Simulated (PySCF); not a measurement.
**One shape, several levels: C6H12 (SMILES C/C=C(\C)CC)**

We compute a comparison of 6 runs (HF/STO-3G, B2PLYP/6-31G*, B3LYP/6-31G*, BHLYP/6-31G*, PBE0/6-31G*, wB97X/6-31G*) of C6H12. The job is set up through a Python script.

The calculation is run with PySCF 2.14.0.

1 further run of the same task is left out (set aside as unsound or not needed).

### 1 The system as given

The species is C6H12 (18 atoms), meant as a singlet with charge 0. As SMILES, `C/C=C(\C)CC`. The C3–C5 distance was set to 2.706 Å, away from the relaxed value. At this shape a bond of the SMILES string is far longer than usual.

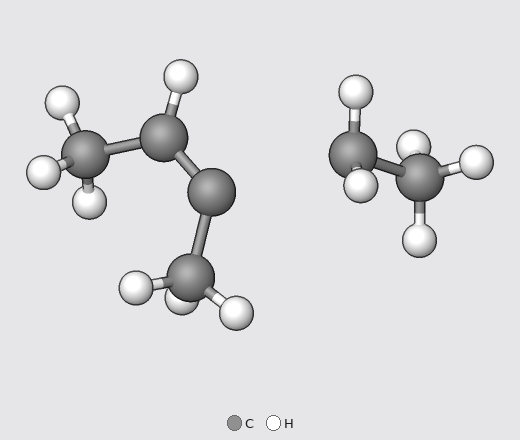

The structure, seen from a chosen angle (carbon grey, hydrogen white).

### 2 The energy at HF/STO-3G (run 1)

Input file calc.py:

```python
from pyscf import gto, scf

mol = gto.Mole()
mol.atom = '''
C        3.152227      -0.114903       1.743672
C        1.944927       0.380077       1.010322
C        1.131767      -0.392963       0.299712
C        1.358777      -1.872463       0.175122
C       -1.042370       0.608920      -0.962380
C       -2.332130       0.226180      -0.234250
H        3.938987      -0.394643       1.041192
H        2.913497      -0.998133       2.335072
H        3.544427       0.651797       2.406232
H        1.752727       1.442547       1.067582
H        0.604477      -2.332403      -0.456988
H        1.329527      -2.351403       1.153352
H        2.339057      -2.071063      -0.256708
H       -1.079680       0.225090      -1.985270
H       -0.970650       1.697010      -1.012290
H       -3.196670       0.636670      -0.751360
H       -2.317330       0.615890       0.781330
H       -2.442410      -0.854330      -0.184090
'''
mol.basis = 'sto-3g'
mol.max_memory = 1860
mol.verbose = 4
mol.charge = 0
mol.spin = 0
mol.build()

mf = scf.RHF(mol)
mf.conv_tol = 1e-10
mf.kernel()
if not mf.converged:
    mf = mf.newton().run(mf.mo_coeff, mf.mo_occ)

etot = mf.e_tot
print('E(%s) = %.9f' % ('HF', etot))
```

Command:

```sh
$ OMP_NUM_THREADS=1 python calc.py
```

Standard output:

```text
PySCF version 2.14.0

[... 74 lines left out ...]
converged SCF energy = -231.133285155492
E(HF) = -231.133285155
```

It took 1.8 s on 1 thread of Intel Xeon at 2.70GHz, shared host; peak memory 0.1 GiB.

### 3 The energy at B2PLYP/6-31G(d) (spherical functions) (run 2)

Input file calc.py:

```python
from pyscf import gto, dft, mp

mol = gto.Mole()
mol.atom = '''
C      3.152227    -0.114903     1.743672
C      1.944927     0.380077     1.010322
C      1.131767    -0.392963     0.299712
C      1.358777    -1.872463     0.175122
C     -1.042370     0.608920    -0.962380
C     -2.332130     0.226180    -0.234250
H      3.938987    -0.394643     1.041192
H      2.913497    -0.998133     2.335072
H      3.544427     0.651797     2.406232
H      1.752727     1.442547     1.067582
H      0.604477    -2.332403    -0.456988
H      1.329527    -2.351403     1.153352
H      2.339057    -2.071063    -0.256708
H     -1.079680     0.225090    -1.985270
H     -0.970650     1.697010    -1.012290
H     -3.196670     0.636670    -0.751360
H     -2.317330     0.615890     0.781330
H     -2.442410    -0.854330    -0.184090
'''
mol.basis = '6-31g*'
mol.verbose = 3
mol.max_memory = 1860
mol.spin = 0
mol.build()

calc0 = dft.RKS(mol)
calc0.xc = '0.53*HF + 0.47*B88, 0.73*LYP'
calc0.grids.level = 5
calc0.conv_tol = 1e-10
calc0.kernel()
if not calc0.converged:
    calc0 = calc0.newton().run(calc0.mo_coeff, calc0.mo_occ)

pt = mp.MP2(calc0, frozen=6).run()
energy = calc0.e_tot + 0.27 * pt.e_corr
print('PT2 part  %.8f' % (0.27 * pt.e_corr))
print('E = %.10f Eh' % energy)
```

Command:

```sh
$ OMP_NUM_THREADS=1 python calc.py
```

Standard output:

```text
converged SCF energy = -235.104389602714
E(RMP2) = -236.104411396777  E_corr = -1.00002179406381
E(SCS-RMP2) = -236.10503876776  E_corr = -1.00064916504611
PT2 part  -0.27000588
E = -235.3743954871 Eh
```

Run time: 64 s. Hardware: 1 thread of Intel Xeon at 2.70GHz, shared host; peak memory 0.59 GiB.

Runs 3 to 5 aren't shown in full; the table further down has their settings and results.

### 4 A single-point energy at wB97X/6-31G(d) (spherical functions) (run 6)

Input file geometry.xyz:

```xyz
18

C      3.152227    -0.114903     1.743672
C      1.944927     0.380077     1.010322
C      1.131767    -0.392963     0.299712
C      1.358777    -1.872463     0.175122
C     -1.042370     0.608920    -0.962380
C     -2.332130     0.226180    -0.234250
H      3.938987    -0.394643     1.041192
H      2.913497    -0.998133     2.335072
H      3.544427     0.651797     2.406232
H      1.752727     1.442547     1.067582
H      0.604477    -2.332403    -0.456988
H      1.329527    -2.351403     1.153352
H      2.339057    -2.071063    -0.256708
H     -1.079680     0.225090    -1.985270
H     -0.970650     1.697010    -1.012290
H     -3.196670     0.636670    -0.751360
H     -2.317330     0.615890     0.781330
H     -2.442410    -0.854330    -0.184090
```

Input file run.py:

```python
from pyscf import gto, dft

mol = gto.M(
    atom='geometry.xyz',
    max_memory=1860,
    verbose=4,
    basis='6-31g*',
)

mf = dft.RKS(mol)
mf.xc = 'wb97x'
mf.conv_tol = 1e-10
mf.grids.level = 5
mf.kernel()
if not mf.converged:
    mf = mf.newton().run(mf.mo_coeff, mf.mo_occ)

e_final = mf.e_tot
print('Final energy', e_final)
```

Command:

```sh
$ OMP_NUM_THREADS=1 python run.py
```

Standard output:

```text
PySCF version 2.14.0

[... 89 lines left out ...]
converged SCF energy = -235.608586499985
Final energy -235.6085864999854
```

It took 1.9 min on 1 thread of Intel Xeon at 2.70GHz, shared host; peak memory 0.59 GiB.

### 5 Overview of the runs

| run | level | frozen core orbitals | integration grid | energy (Eh) | dipole moment (D) | HOMO energy (eV) | LUMO energy (eV) | wall time |
| --- | --- | --- | --- | --- | --- | --- | --- | --- |
| 1 | HF/STO-3G | – | – | -231.133285 | 0.48 | -5.65 | 3.77 | 1.8 s |
| 2 | B2PLYP/6-31G* (spherical functions) | 6 | 5 | -235.374395 | 0.34 | -6.64 | -0.29 | 64 s |
| 3 | B3LYP/6-31G* (spherical functions) | – | 5 | -235.696689 | 0.33 | -5.75 | -1.80 | 52 s |
| 4 | BHLYP/6-31G* (spherical functions) | – | 5 | -235.514454 | 0.34 | -6.74 | -0.62 | 49 s |
| 5 | PBE0/6-31G* (spherical functions) | – | 5 | -235.384419 | 0.35 | -5.96 | -1.63 | 66 s |
| 6 | wB97X/6-31G* (spherical functions) | – | 5 | -235.608586 | 0.32 | -8.05 | 0.41 | 1.9 min |

### 6 Outcome

| quantity | value |
| --- | --- |
| run 6: total energy | -235.60859 Eh |
| run 6: dipole moment | 0.32 D |
| run 6: HOMO energy | -8.05 eV |
| run 6: LUMO energy | 0.41 eV |
| run 6: HOMO–LUMO gap | 8.47 eV |

What this shows: The dipole moment (its size) runs from 0.32 D (wB97X/6-31G*) to 0.48 D (HF/STO-3G). The two ends differ in method and basis. The HOMO–LUMO gap runs from 3.95 eV (B3LYP/6-31G*) to 9.42 eV (HF/STO-3G). Totals of different functionals can't be ranked against each other. In run 1 the basis is minimal, so the values are rough. In runs 1, 2, 3, 4, 5, 6 a closed-shell determinant meets a far-stretched bond, which it describes badly. All runs together took 5.7 min, the longest 1.9 min.
